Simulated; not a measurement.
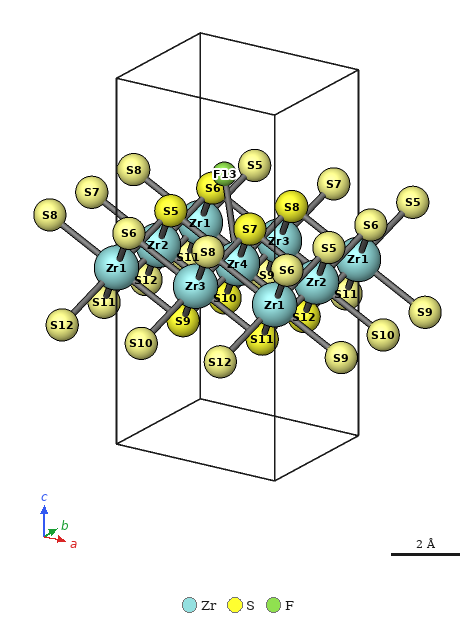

Fig. 1: The starting structure (ball-and-stick view of the cell of the calculation, with the vacuum cut short, seen slightly off an axis; neighbours outside the cell are drawn fainter; atoms are numbered from 1 in the order of the input). An atom can appear more than once, as a periodic image.

# Zr₄S₈F: geometry relaxation (part 1 of 2)

System: Zr₄S₈F (slab, 13 atoms in the cell).
Method: DFT PBE+D3(BJ), scalar-relativistic, plane waves, PAW, PAW set soft_1, spin-polarised.

The input holds or restrains some coordinates. Forces given for the steps count only the free coordinates. Figures and captions count atoms from 1; the log counts them from 0 in places.

The input:
```yaml
crystal:
  lattice:
    - [7.2984877932, 0.0, 0.0]
    - [-3.6492438966, 6.3206758381, 0.0]
    - [0.0, 0.0, 18.4173087312]
  atoms:
    - { symbol: Zr, position: [0.0, 0.0, 0.2963871891] }
    - { symbol: Zr, position: [0.0, 0.5, 0.2963871891] }
    - { symbol: Zr, position: [0.5, 0.0, 0.2963871891] }
    - { symbol: Zr, position: [0.5, 0.5, 0.2963871891] }
    - { symbol: S, position: [0.1666666667, 0.3333333333, 0.3755873799] }
    - { symbol: S, position: [0.1666666667, 0.8333333333, 0.3755873799] }
    - { symbol: S, position: [0.6666666667, 0.3333333333, 0.3755873799] }
    - { symbol: S, position: [0.6666666667, 0.8333333333, 0.3755873799] }
    - { symbol: S, position: [0.3333333333, 0.1666666667, 0.2171869983] }
    - { symbol: S, position: [0.3333333333, 0.6666666667, 0.2171869983] }
    - { symbol: S, position: [0.8333333333, 0.1666666667, 0.2171869983] }
    - { symbol: S, position: [0.8333333333, 0.6666666667, 0.2171869983] }
    - { symbol: F, position: [0.4166666667, 0.5, 0.4387971136], spin: 1.0 }
basis:
  ecutwfc: 420
kpoints:
  mp_grid: { grid: [6, 6, 1] }
hamiltonian:
  xc: pbe
  pseudopotentials: { kind: paw, paw: { folder: soft_1 } }
  dispersion: d3bj
scf:
  occupations: { method: gaussian, width: 0.05 }
output:
  forces: true
  eigenvalues: true
  populations: true
magnetization:
  spin_polarized: true
relax:
  adjacent_minimum: "off"
  f_tol: 0.025
  max_steps: 16
  constraints:
    - { sites: [0, 1, 2, 3, 4, 5, 6, 7, 8, 9, 10, 11] }
    - { sites: [12], fix: xy }
efield:
  axis: 3
  dipole_correction: true
  ramp_width: 0.04
```

Run on 4 threads of Intel Xeon @ 2.90GHz (Ice Lake), 32 GiB of memory available, shared host.

Command:
```bash
dft run input.yaml --threads 4 --pin off --max-ram 12288MiB --backend cpu --events-out ev --progress --plain --runs-dir out
```

The program's output:
```
Engine: dft, x86_64-unknown-linux-gnu
Pseudopotentials: kind: paw
Pseudopotential: Zr, paw, valence charge 12, recommended cutoff 420 eV (normal), [file]
Pseudopotential: S, paw, valence charge 6, recommended cutoff 420 eV (normal), [file]
Pseudopotential: F, paw, valence charge 7, recommended cutoff 420 eV (normal), [file]
Functional definition: PBE
  parameter kappa = 0.804
  parameter beta = 0.06672455060314922
  exchange = pbe_x(kappa = kappa, mu = beta*pi^2/3)
  correlation = pbe_c(beta = beta)
Crystal: 13 atoms, lattice volume = 849.616 Å³
Basis set: ecut = 420 eV, 16657 PW (Γ), exchange–correlation on 100×100×250 points (8 copies of the dense FFT grid, shifted against one another)
Bands: 65, of which v1, the nominal top of the filled ones, is band 52 counted from 1 (51 counted from 0)
Symmetry: 1 space group operations
k-points: 20 of 36 (time reversal used)
Non-local potential: Zr, projectors of the file, l = 0: 3, l = 1: 2, l = 2: 2, l = 3: 1
Non-local potential: S, projectors of the file, l = 0: 2, l = 1: 2, l = 2: 1
Non-local potential: F, projectors of the file, l = 0: 2, l = 1: 2, l = 2: 1
PAW form: soft (Blöchl's): semilocal exchange-correlation on the pseudo side does not see the compensation charge
PAW one-centre angular grid: Zr, 590 points (default); XC on 64 Gauss nodes
PAW one-centre angular grid: S, 110 points (default); XC on 64 Gauss nodes
PAW one-centre angular grid: F, 110 points (default); XC on 64 Gauss nodes
Initial density: superposition of atomic densities (neutral atoms: chi_scale 0, normalization atom)
Starting moments: Σ|m| = 1 μB on 1 of 13 sites
Initial wavefunctions: pseudopotential atomic-orbital guess
Functional: x = pbe(κ = 0.804, μ = 0.2195149727645171), c = pbe(β = 0.06672455060314922)
SCF iter   1: F=—  HF=-24781.630239 eV  |F-HF|=—  |Δ(HF+E_count)|=         —  Δρ=1.94e-2 (↑1.46e-2 ↓1.94e-2)  dr2=1.13e1  dr2_m=4.61e-1  M=1.000 μB ∫|m|=1.058 μB  β_m=1.00  ethr=3.10e-3  p=-0.000 e·Å  D=-5.56e-8 V/Å  ΔV_dip=0.00 eV  dr2_dipole=1.55e-3  V_vac-E_F(+/−)=7.28/7.28 eV  ⟨swp⟩=9.5  Hψ=13472  notcnv=0  defer=2
Mixer restart at iter 1: flushing history
efield: sawtooth ramp at fractional position 0.8080 (placed from the atoms, in the widest stretch of the axis that holds none; the zero of the levels goes with the place), width 0.0400; the density the first Hamiltonian is built on has a dipole p = -0.000 e·Å; the dipole correction subtracts the counter field D = -5.56e-8 V/Å, which shifts the + side's vacuum level by +0.00 eV against the − side's; the planar-averaged density in the ramp window peaks in size at 5.8e-8 e/Å³
preconditioner: auto → Resta (q_TF=auto, 1.919 Å⁻¹)  ε∞=2.8  [insulator: Δε(μ)=0.432 eV  Ē_g=7.973 eV  σ=0.050 eV  W_gap=1.00  n_scr=94 (ndim 8)  ℏωp=10.6 eV  f_vac=0.630  D(μ)=0.00/eV (n_scr^D=0)  ε∞_Penn≈2.8  vacuum switching on, ρ_ref=4.6e-3 e/Å³]
spin=Collinear: Resta preconditioning applied to the charge; magnetization (m = ρ↑ − ρ↓) channel mixes plain (no charge-response kernel on spin).
SCF iter   2: F=—  HF=-24779.678795 eV  |F-HF|=—  |Δ(HF+E_count)|=    1.95e0  Δρ=8.74e-3 (↑8.52e-3 ↓8.74e-3)  dr2=3.05e0  dr2_m=8.30e-3  M=1.000 μB ∫|m|=1.091 μB  β_m=1.00  ethr=3.10e-3  p=-0.020 e·Å  D=-4.22e-3 V/Å  ΔV_dip=0.08 eV  dr2_dipole=3.47e-3  V_vac-E_F(+/−)=7.09/7.01 eV  ⟨swp⟩=3.0  Hψ=4814  notcnv=0  defer=300  κ⁻¹=1.0e0(r=1)
density mixer auto → broyden: gapped, with many states about μ (density of states about μ 0.27 of a free-electron gas's, 94 screened modes)
SCF iter   3: F=—  HF=-24779.291214 eV  |F-HF|=—  |Δ(HF+E_count)|=   3.88e-1  Δρ=4.16e-3 (↑4.16e-3 ↓4.00e-3)  dr2=5.08e-1  dr2_m=1.71e-3  M=1.000 μB ∫|m|=1.098 μB  β_m=1.00  ethr=2.96e-3  p=-0.061 e·Å  D=-1.31e-2 V/Å  ΔV_dip=0.24 eV  dr2_dipole=1.22e-3  V_vac-E_F(+/−)=6.81/6.57 eV  ⟨swp⟩=2.1  Hψ=4096  notcnv=0  defer=306  κ⁻¹=5.5e-2(r=2)
SCF iter   4: F=—  HF=-24779.337217 eV  |F-HF|=—  |Δ(HF+E_count)|=   4.60e-2  Δρ=1.94e-3 (↑1.90e-3 ↓1.94e-3)  dr2=9.01e-2  dr2_m=3.31e-4  M=1.000 μB ∫|m|=1.080 μB  β_m=1.00  ethr=4.93e-4  p=-0.094 e·Å  D=-1.99e-2 V/Å  ΔV_dip=0.37 eV  dr2_dipole=5.87e-4  V_vac-E_F(+/−)=6.63/6.26 eV  ⟨swp⟩=2.0  Hψ=3976  notcnv=0  defer=306  κ⁻¹=8.1e-3(r=3)
SCF iter   5: F=—  HF=-24779.359742 eV  |F-HF|=—  |Δ(HF+E_count)|=         —  Δρ=1.20e-3 (↑1.20e-3 ↓1.17e-3)  dr2=3.39e-2  dr2_m=4.38e-4  M=1.000 μB ∫|m|=1.073 μB  β_m=1.00  ethr=8.74e-5  p=-0.110 e·Å  D=-2.35e-2 V/Å  ΔV_dip=0.43 eV  dr2_dipole=2.25e-4  V_vac-E_F(+/−)=6.60/6.17 eV  ⟨swp⟩=2.4  Hψ=3727  notcnv=0  defer=302  κ⁻¹=8.1e-3(r=3)
SCF iter   6: F=—  HF=-24779.358421 eV  |F-HF|=—  |Δ(HF+E_count)|=   1.32e-3  Δρ=6.49e-4 (↑6.48e-4 ↓6.49e-4)  dr2=1.07e-2  dr2_m=2.23e-5  M=1.000 μB ∫|m|=1.070 μB  β_m=1.00  ethr=3.30e-5  p=-0.121 e·Å  D=-2.57e-2 V/Å  ΔV_dip=0.47 eV  dr2_dipole=2.32e-6  V_vac-E_F(+/−)=6.60/6.13 eV  ⟨swp⟩=1.5  Hψ=3030  notcnv=0  defer=302  κ⁻¹=8.9e-4(r=4)
SCF iter   7: F=—  HF=-24779.357980 eV  |F-HF|=—  |Δ(HF+E_count)|=   4.41e-4  Δρ=1.95e-4 (↑1.88e-4 ↓1.95e-4)  dr2=1.13e-3  dr2_m=5.18e-6  M=1.000 μB ∫|m|=1.068 μB  β_m=1.00  ethr=1.04e-5  p=-0.127 e·Å  D=-2.70e-2 V/Å  ΔV_dip=0.50 eV  dr2_dipole=2.80e-6  V_vac-E_F(+/−)=6.60/6.10 eV  ⟨swp⟩=2.0  Hψ=3873  notcnv=0  defer=305  κ⁻¹=1.7e-4(r=5)
SCF iter   8: F=—  HF=-24779.358158 eV  |F-HF|=—  |Δ(HF+E_count)|=   1.78e-4  Δρ=9.41e-5 (↑8.83e-5 ↓9.41e-5)  dr2=2.52e-4  dr2_m=1.36e-6  M=1.000 μB ∫|m|=1.067 μB  β_m=1.00  ethr=1.10e-6  p=-0.127 e·Å  D=-2.71e-2 V/Å  ΔV_dip=0.50 eV  dr2_dipole=2.14e-7  V_vac-E_F(+/−)=6.58/6.08 eV  ⟨swp⟩=2.0  Hψ=3859  notcnv=0  defer=306  κ⁻¹=1.8e-5(r=6)
SCF iter   9: F=—  HF=-24779.359204 eV  |F-HF|=—  |Δ(HF+E_count)|=   1.05e-3  Δρ=5.82e-5 (↑5.32e-5 ↓5.82e-5)  dr2=1.02e-4  dr2_m=8.08e-7  M=1.000 μB ∫|m|=1.067 μB  β_m=1.00  ethr=2.45e-7  p=-0.127 e·Å  D=-2.70e-2 V/Å  ΔV_dip=0.50 eV  dr2_dipole=2.93e-8  V_vac-E_F(+/−)=6.57/6.07 eV  ⟨swp⟩=2.0  Hψ=4019  notcnv=0  defer=306  κ⁻¹=2.2e-6(r=7)
SCF iter  10: F=—  HF=-24779.359505 eV  |F-HF|=—  |Δ(HF+E_count)|=   3.00e-4  Δρ=2.42e-5 (↑2.42e-5 ↓2.40e-5)  dr2=1.62e-5  dr2_m=1.63e-7  M=1.000 μB ∫|m|=1.067 μB  β_m=1.00  ethr=9.90e-8  p=-0.127 e·Å  D=-2.71e-2 V/Å  ΔV_dip=0.50 eV  dr2_dipole=1.34e-7  V_vac-E_F(+/−)=6.56/6.06 eV  ⟨swp⟩=2.0  Hψ=3840  notcnv=0  defer=306  κ⁻¹=6.9e-7(r=8)
SCF iter  11: F=-24779.359502 eV  HF=-24779.359509 eV  |F-HF|=6.72e-6  |Δ(HF+E_count)|=   4.03e-6  Δρ=1.62e-5 (↑1.11e-5 ↓1.62e-5)  dr2=8.42e-6  dr2_m=1.09e-7  M=1.000 μB ∫|m|=1.067 μB  ethr=1.52e-8  p=-0.127 e·Å  D=-2.70e-2 V/Å  ΔV_dip=0.50 eV  dr2_dipole=4.86e-7  V_vac-E_F(+/−)=6.55/6.05 eV  ⟨swp⟩=14.4  Hψ=14980  notcnv=0
SCF 1 converged in 11 iterations: F = -24779.359502 eV  dr2 = 8.42e-6
  greatest PAW one-centre occupation: 0.997 electrons in one spin orbital (limit 2), on the Zr atom at site 0 (counted from 0), in its partial waves of l = 0
relax step   1: F+E_penalty+E_count = -24779.35950190 eV  Δ(F+E_penalty+E_count) = +0.000e0 eV  max|allowed force component| = 7.847e-2 eV/Å  Δτ_max = 0.0000 Å  (11 SCF iters, dr2 threshold 1.56e-5 eV, accepted)
Initial density: handed on by an earlier stage of this run
Starting moments: Σ|m| = 1 μB on 1 of 13 sites; this step starts from the density that it was given
Initial wavefunctions: those handed on with the density
iter 1 solved again at ethr=2.99e-7 eV; its pass at ethr=3.10e-3 eV (dr2=3.08e-4 eV) is discarded
SCF iter   1: F=—  HF=-24779.360202 eV  |F-HF|=—  |Δ(HF+E_count)|=         —  Δρ=3.15e-4 (↑1.42e-4 ↓3.15e-4)  dr2=3.13e-4  dr2_m=2.94e-4  M=1.000 μB ∫|m|=1.068 μB  β_m=1.00  ethr=2.99e-7  p=-0.127 e·Å  D=-2.70e-2 V/Å  ΔV_dip=0.50 eV  dr2_dipole=3.17e-5  V_vac-E_F(+/−)=6.56/6.06 eV  ⟨swp⟩=2.5  Hψ=7387  notcnv=0
efield: sawtooth ramp at fractional position 0.8080 (handed on by an earlier solve), width 0.0400; the density the first Hamiltonian is built on has a dipole p = -0.127 e·Å; the dipole correction subtracts the counter field D = -2.70e-2 V/Å, which shifts the + side's vacuum level by +0.50 eV against the − side's; the planar-averaged density in the ramp window peaks in size at 2.1e-8 e/Å³
preconditioner: auto → Resta (q_TF=auto, 1.919 Å⁻¹)  ε∞=3.1  [insulator: Δε(μ)=0.236 eV  Ē_g=7.275 eV  σ=0.050 eV  W_gap=1.00  n_scr=94 (ndim 8)  ℏωp=10.6 eV  f_vac=0.644  D(μ)=0.00/eV (n_scr^D=0)  ε∞_Penn≈3.1  vacuum switching on, ρ_ref=3.8e-3 e/Å³]
spin=Collinear: Resta preconditioning applied to the charge; magnetization (m = ρ↑ − ρ↓) channel mixes plain (no charge-response kernel on spin).
SCF iter   2: F=—  HF=-24779.360048 eV  |F-HF|=—  |Δ(HF+E_count)|=   1.54e-4  Δρ=1.13e-4 (↑9.11e-5 ↓1.13e-4)  dr2=9.07e-5  dr2_m=2.63e-6  M=1.000 μB ∫|m|=1.067 μB  β_m=1.00  ethr=2.99e-7  p=-0.129 e·Å  D=-2.74e-2 V/Å  ΔV_dip=0.50 eV  dr2_dipole=9.98e-7  V_vac-E_F(+/−)=6.56/6.06 eV  ⟨swp⟩=2.0  Hψ=4017  notcnv=0  κ⁻¹=1.0e0(r=1)
density mixer auto → broyden: gapped, with many states about μ (density of states about μ 0.36 of a free-electron gas's, 94 screened modes)
SCF iter   3: F=—  HF=-24779.360041 eV  |F-HF|=—  |Δ(HF+E_count)|=   6.41e-6  Δρ=6.47e-5 (↑6.47e-5 ↓6.37e-5)  dr2=3.31e-5  dr2_m=1.08e-7  M=1.000 μB ∫|m|=1.067 μB  β_m=1.00  ethr=8.81e-8  p=-0.129 e·Å  D=-2.75e-2 V/Å  ΔV_dip=0.51 eV  dr2_dipole=6.89e-7  V_vac-E_F(+/−)=6.56/6.06 eV  ⟨swp⟩=1.5  Hψ=2830  notcnv=0  κ⁻¹=3.5e-2(r=2)
SCF iter   4: F=—  HF=-24779.360043 eV  |F-HF|=—  |Δ(HF+E_count)|=   1.89e-6  Δρ=1.86e-5 (↑1.83e-5 ↓1.86e-5)  dr2=3.26e-6  dr2_m=3.02e-8  M=1.000 μB ∫|m|=1.067 μB  β_m=1.00  ethr=3.22e-8  p=-0.130 e·Å  D=-2.77e-2 V/Å  ΔV_dip=0.51 eV  dr2_dipole=4.71e-9  V_vac-E_F(+/−)=6.57/6.06 eV  ⟨swp⟩=2.0  Hψ=4014  notcnv=0  κ⁻¹=6.1e-3(r=3)
SCF iter   5: F=—  HF=-24779.360045 eV  |F-HF|=—  |Δ(HF+E_count)|=   2.29e-6  Δρ=7.60e-6 (↑7.46e-6 ↓7.60e-6)  dr2=7.00e-7  dr2_m=3.43e-9  M=1.000 μB ∫|m|=1.067 μB  β_m=1.00  ethr=3.16e-9  p=-0.130 e·Å  D=-2.77e-2 V/Å  ΔV_dip=0.51 eV  dr2_dipole=1.20e-9  V_vac-E_F(+/−)=6.57/6.06 eV  ⟨swp⟩=2.0  Hψ=4014  notcnv=0  κ⁻¹=1.2e-3(r=4)
SCF iter   6: F=—  HF=-24779.360046 eV  |F-HF|=—  |Δ(HF+E_count)|=   7.03e-7  Δρ=2.90e-6 (↑2.81e-6 ↓2.90e-6)  dr2=1.19e-7  dr2_m=1.12e-9  M=1.000 μB ∫|m|=1.067 μB  β_m=1.00  ethr=6.80e-10  p=-0.130 e·Å  D=-2.77e-2 V/Å  ΔV_dip=0.51 eV  dr2_dipole=8.95e-12  V_vac-E_F(+/−)=6.57/6.06 eV  ⟨swp⟩=2.0  Hψ=3995  notcnv=0  κ⁻¹=1.4e-4(r=5)
SCF iter   7: F=—  HF=-24779.360046 eV  |F-HF|=—  |Δ(HF+E_count)|=   9.28e-8  Δρ=9.76e-7 (↑9.18e-7 ↓9.76e-7)  dr2=2.06e-8  dr2_m=1.14e-10  M=1.000 μB ∫|m|=1.067 μB  β_m=1.00  ethr=1.15e-10  p=-0.130 e·Å  D=-2.77e-2 V/Å  ΔV_dip=0.51 eV  dr2_dipole=1.62e-10  V_vac-E_F(+/−)=6.57/6.06 eV  ⟨swp⟩=2.5  Hψ=4032  notcnv=0  κ⁻¹=1.5e-5(r=6)
SCF iter   8: F=-24779.360046 eV  HF=-24779.360046 eV  |F-HF|=7.71e-10  |Δ(HF+E_count)|=   6.65e-9  Δρ=3.92e-7 (↑3.92e-7 ↓3.86e-7)  dr2=3.62e-9  dr2_m=2.43e-11  M=1.000 μB ∫|m|=1.067 μB  ethr=2.00e-11  p=-0.130 e·Å  D=-2.77e-2 V/Å  ΔV_dip=0.51 eV  dr2_dipole=2.55e-10  V_vac-E_F(+/−)=6.57/6.06 eV  ⟨swp⟩=6.5  Hψ=9979  notcnv=0
SCF 2 converged in 8 iterations: F = -24779.360046 eV  dr2 = 3.62e-9
relax step   2: F+E_penalty+E_count = -24779.36004608 eV  Δ(F+E_penalty+E_count) = -5.442e-4 eV  max|allowed force component| = 5.726e-2 eV/Å  Δτ_max = 0.0080 Å  (8 SCF iters, accepted)
SCF iter   1: F=—  HF=-24779.359737 eV  |F-HF|=—  |Δ(HF+E_count)|=         —  Δρ=8.62e-4 (↑3.81e-4 ↓8.62e-4)  dr2=2.17e-3  dr2_m=2.19e-3  M=1.000 μB ∫|m|=1.069 μB  β_m=1.00  ethr=2.26e-5  p=-0.130 e·Å  D=-2.77e-2 V/Å  ΔV_dip=0.51 eV  dr2_dipole=2.21e-4  V_vac-E_F(+/−)=6.59/6.08 eV  ⟨swp⟩=2.0  Hψ=4904  notcnv=0  defer=25
efield: sawtooth ramp at fractional position 0.8080 (handed on by an earlier solve), width 0.0400; the density the first Hamiltonian is built on has a dipole p = -0.130 e·Å; the dipole correction subtracts the counter field D = -2.77e-2 V/Å, which shifts the + side's vacuum level by +0.51 eV against the − side's; the planar-averaged density in the ramp window peaks in size at 2.7e-8 e/Å³
preconditioner: auto → Resta (q_TF=auto, 1.919 Å⁻¹)  ε∞=3.1  [insulator: Δε(μ)=0.237 eV  Ē_g=7.266 eV  σ=0.050 eV  W_gap=1.00  n_scr=94 (ndim 8)  ℏωp=10.6 eV  f_vac=0.644  D(μ)=0.00/eV (n_scr^D=0)  ε∞_Penn≈3.1  vacuum switching on, ρ_ref=3.8e-3 e/Å³]
spin=Collinear: Resta preconditioning applied to the charge; magnetization (m = ρ↑ − ρ↓) channel mixes plain (no charge-response kernel on spin).
SCF iter   2: F=—  HF=-24779.360715 eV  |F-HF|=—  |Δ(HF+E_count)|=   9.78e-4  Δρ=3.12e-4 (↑2.47e-4 ↓3.12e-4)  dr2=6.57e-4  dr2_m=2.27e-5  M=1.000 μB ∫|m|=1.068 μB  β_m=1.00  ethr=2.11e-6  p=-0.135 e·Å  D=-2.88e-2 V/Å  ΔV_dip=0.53 eV  dr2_dipole=5.46e-6  V_vac-E_F(+/−)=6.60/6.07 eV  ⟨swp⟩=2.0  Hψ=4413  notcnv=0  defer=22  κ⁻¹=1.0e0(r=1)
density mixer auto → broyden: gapped, with many states about μ (density of states about μ 0.37 of a free-electron gas's, 94 screened modes)
SCF iter   3: F=—  HF=-24779.360672 eV  |F-HF|=—  |Δ(HF+E_count)|=   4.33e-5  Δρ=1.79e-4 (↑1.79e-4 ↓1.76e-4)  dr2=2.50e-4  dr2_m=1.06e-6  M=1.000 μB ∫|m|=1.068 μB  β_m=1.00  ethr=6.38e-7  p=-0.137 e·Å  D=-2.91e-2 V/Å  ΔV_dip=0.54 eV  dr2_dipole=3.35e-6  V_vac-E_F(+/−)=6.60/6.07 eV  ⟨swp⟩=1.5  Hψ=2829  notcnv=0  defer=22  κ⁻¹=3.2e-2(r=2)
SCF iter   4: F=—  HF=-24779.360698 eV  |F-HF|=—  |Δ(HF+E_count)|=   2.58e-5  Δρ=4.76e-5 (↑4.52e-5 ↓4.76e-5)  dr2=2.23e-5  dr2_m=1.61e-7  M=1.000 μB ∫|m|=1.068 μB  β_m=1.00  ethr=2.43e-7  p=-0.139 e·Å  D=-2.95e-2 V/Å  ΔV_dip=0.54 eV  dr2_dipole=4.59e-8  V_vac-E_F(+/−)=6.61/6.07 eV  ⟨swp⟩=2.0  Hψ=4014  notcnv=0  defer=22  κ⁻¹=4.6e-3(r=3)
SCF iter   5: F=—  HF=-24779.360714 eV  |F-HF|=—  |Δ(HF+E_count)|=   1.62e-5  Δρ=2.16e-5 (↑2.13e-5 ↓2.16e-5)  dr2=5.73e-6  dr2_m=1.64e-8  M=1.000 μB ∫|m|=1.068 μB  β_m=1.00  ethr=2.17e-8  p=-0.139 e·Å  D=-2.96e-2 V/Å  ΔV_dip=0.55 eV  dr2_dipole=1.21e-9  V_vac-E_F(+/−)=6.61/6.07 eV  ⟨swp⟩=2.0  Hψ=4011  notcnv=0  defer=22  κ⁻¹=1.2e-3(r=4)
SCF iter   6: F=—  HF=-24779.360719 eV  |F-HF|=—  |Δ(HF+E_count)|=   5.24e-6  Δρ=8.21e-6 (↑8.09e-6 ↓8.21e-6)  dr2=1.01e-6  dr2_m=1.10e-8  M=1.000 μB ∫|m|=1.068 μB  β_m=1.00  ethr=5.56e-9  p=-0.139 e·Å  D=-2.96e-2 V/Å  ΔV_dip=0.55 eV  dr2_dipole=3.08e-10  V_vac-E_F(+/−)=6.61/6.07 eV  ⟨swp⟩=2.0  Hψ=3995  notcnv=0  defer=22  κ⁻¹=1.4e-4(r=5)
SCF iter   7: F=—  HF=-24779.360719 eV  |F-HF|=—  |Δ(HF+E_count)|=   4.44e-7  Δρ=2.74e-6 (↑2.61e-6 ↓2.74e-6)  dr2=1.80e-7  dr2_m=1.18e-9  M=1.000 μB ∫|m|=1.069 μB  β_m=1.00  ethr=9.80e-10  p=-0.139 e·Å  D=-2.96e-2 V/Å  ΔV_dip=0.55 eV  dr2_dipole=3.88e-10  V_vac-E_F(+/−)=6.61/6.07 eV  ⟨swp⟩=2.5  Hψ=4034  notcnv=0  defer=22  κ⁻¹=1.8e-5(r=6)
SCF iter   8: F=—  HF=-24779.360719 eV  |F-HF|=—  |Δ(HF+E_count)|=   1.85e-8  Δρ=1.05e-6 (↑1.05e-6 ↓9.88e-7)  dr2=2.81e-8  dr2_m=2.14e-10  M=1.000 μB ∫|m|=1.069 μB  β_m=1.00  ethr=1.75e-10  p=-0.139 e·Å  D=-2.96e-2 V/Å  ΔV_dip=0.55 eV  dr2_dipole=1.68e-9  V_vac-E_F(+/−)=6.61/6.07 eV  ⟨swp⟩=2.4  Hψ=4033  notcnv=0  defer=22  κ⁻¹=3.9e-6(r=7)
iter 9 did not close the SCF: its close was put off for a magnetic moment that had not settled (scf_convergence_deferred on its scf_iter line)
SCF iter   9: F=-24779.360719 eV  HF=-24779.360719 eV  |F-HF|=1.06e-8  |Δ(HF+E_count)|=   1.79e-8  Δρ=1.16e-6 (↑6.17e-7 ↓1.16e-6)  dr2=1.99e-8  dr2_m=9.90e-10  M=1.000 μB ∫|m|=1.069 μB  β_m=1.00  ethr=2.73e-11  p=-0.139 e·Å  D=-2.96e-2 V/Å  ΔV_dip=0.55 eV  dr2_dipole=1.57e-9  V_vac-E_F(+/−)=6.61/6.07 eV  ⟨swp⟩=9.6  Hψ=11375  notcnv=0  κ⁻¹=8.2e-7(r=8)
SCF iter  10: F=-24779.360719 eV  HF=-24779.360719 eV  |F-HF|=1.87e-9  |Δ(HF+E_count)|=   1.74e-9  Δρ=5.17e-7 (↑2.95e-7 ↓5.17e-7)  dr2=4.70e-9  dr2_m=1.54e-10  M=1.000 μB ∫|m|=1.069 μB  ethr=1.93e-11  p=-0.139 e·Å  D=-2.96e-2 V/Å  ΔV_dip=0.55 eV  dr2_dipole=5.03e-10  V_vac-E_F(+/−)=6.61/6.07 eV  ⟨swp⟩=2.0  Hψ=6799  notcnv=0
SCF 3 converged in 10 iterations: F = -24779.360719 eV  dr2 = 4.70e-9
relax step   3: F+E_penalty+E_count = -24779.36071938 eV  Δ(F+E_penalty+E_count) = -6.733e-4 eV  max|allowed force component| = 4.690e-3 eV/Å  Δτ_max = 0.0219 Å  (10 SCF iters, accepted)
```

Run time: the PBE+D3(BJ) relaxation behind this (13 atoms in its input) needed 2.6 min on 4 threads of Intel Xeon Platinum 8375C (Ice Lake). The machine was shared with other jobs. The program was a development build.
